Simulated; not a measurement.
**Single-point calculation of C5H5ClF4O3Ti**

C5H5ClF4O3Ti, set up with RKS B3LYP-D3/def2-TZVPD.

The geometry comes from this level: PBE0-D4/def2-TZVP.

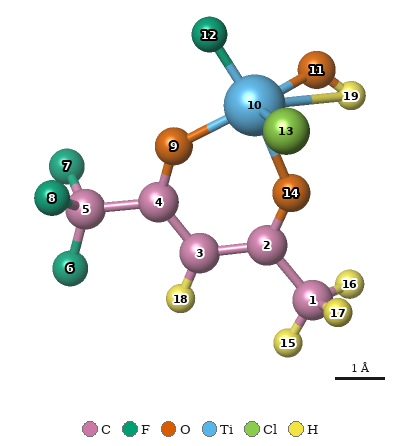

Fig. 1: The input geometry (ball-and-stick view, seen at a tilt; atoms are numbered from 1 in the order of the input). Sticks mark near contacts.

## Input
```yaml
crystal:
  periodic: [false, false, false]
  atoms:
    - {symbol: C, position_ang: [-1.794924, -0.889331, 1.882304]}
    - {symbol: C, position_ang: [-0.769495, -0.456032, 0.890005]}
    - {symbol: C, position_ang: [-0.993302, 0.675954, 0.076677]}
    - {symbol: C, position_ang: [-0.047533, 1.054938, -0.837980]}
    - {symbol: C, position_ang: [-0.302714, 2.249068, -1.762269]}
    - {symbol: F, position_ang: [-1.481585, 2.824120, -1.520291]}
    - {symbol: F, position_ang: [-0.290582, 1.851736, -3.032087]}
    - {symbol: F, position_ang: [0.645200, 3.166492, -1.599893]}
    - {symbol: O, position_ang: [1.083020, 0.508378, -1.037616]}
    - {symbol: Ti, position_ang: [2.081196, -0.958511, -0.200077]}
    - {symbol: O, position_ang: [1.890927, -2.704933, -0.505942]}
    - {symbol: F, position_ang: [3.357542, -0.658959, -1.364114]}
    - {symbol: Cl, position_ang: [3.084507, -0.480124, 1.706290]}
    - {symbol: O, position_ang: [0.280576, -1.138336, 0.813167]}
    - {symbol: H, position_ang: [-2.688673, -0.269293, 1.853827]}
    - {symbol: H, position_ang: [-2.062423, -1.931290, 1.693218]}
    - {symbol: H, position_ang: [-1.352803, -0.848482, 2.881100]}
    - {symbol: H, position_ang: [-1.914693, 1.229781, 0.159583]}
    - {symbol: H, position_ang: [1.233961, -3.229576, -0.039604]}
basis:
  gaussian: {orbitals: def2-TZVPD}
hamiltonian: {xc: {name: B3LYP-D3}}
output: {forces: true}
```

Run on 11 CPU threads, shared host.

Command:
```bash
dft run in.yaml --threads 11 --pin off --events-out ev --progress --plain --max-ram 174080MiB --backend cuda --devices 0, --max-vram 75GiB
```

## Log
```
Error: YAML parse error: error: line 25 column 19: hamiltonian.xc: no functional is named "B3LYP-D3"; the names, which are not case-sensitive, are SVWN5, SPW92, PBE, PBE0, PBEsol, revPBE, revPBE0, RPBE, rPW86-PBE, HSE06, wPBEh, LC-wPBE, HISS, HF, BLYP, B3LYP, B3LYP5, BHLYP, CAM-B3LYP, r2SCAN, r2SCANh, r2SCAN0, r2SCAN50, B97, wB97, wB97X, wB97X-V, B97M-V, wB97M-V, B2PLYP, B2GP-PLYP, PBE0-DH, PBE-QIDH
  --> <input>:25:19
   |
23 | basis:
24 |   gaussian: {orbitals: def2-TZVPD}
25 | hamiltonian: {xc: {name: B3LYP-D3}}
   |                   ^ hamiltonian.xc: no functional is named "B3LYP-D3"; the names, which are not case-sensitive, are SVWN5, SPW92, PBE, PBE0, PBEsol, revPBE, revPBE0, RPBE, rPW86-PBE, HSE06, wPBEh, LC-wPBE, HISS, HF, BLYP, B3LYP, B3LYP5, BHLYP, CAM-B3LYP, r2SCAN, r2SCANh, r2SCAN0, r2SCAN50, B97, wB97, wB97X, wB97X-V, B97M-V, wB97M-V, B2PLYP, B2GP-PLYP, PBE0-DH, PBE-QIDH
26 | output: {forces: true}
   |
```

## Outcome

```json
{"quantity": "outcome", "value": "refused by the program"}
```

## What went wrong

The input was spoiled on purpose: method. The program refused the input: “YAML parse error: error: line 25 column 19: hamiltonian.xc: no functional is named "B3LYP-D3" …”

Cost: the run behind this (19 atoms in its input) lasted 0.05 s of wall time on one NVIDIA H100 GPU, with 11 threads of AMD EPYC 7R13. The machine was shared with other jobs. The program was a development build.
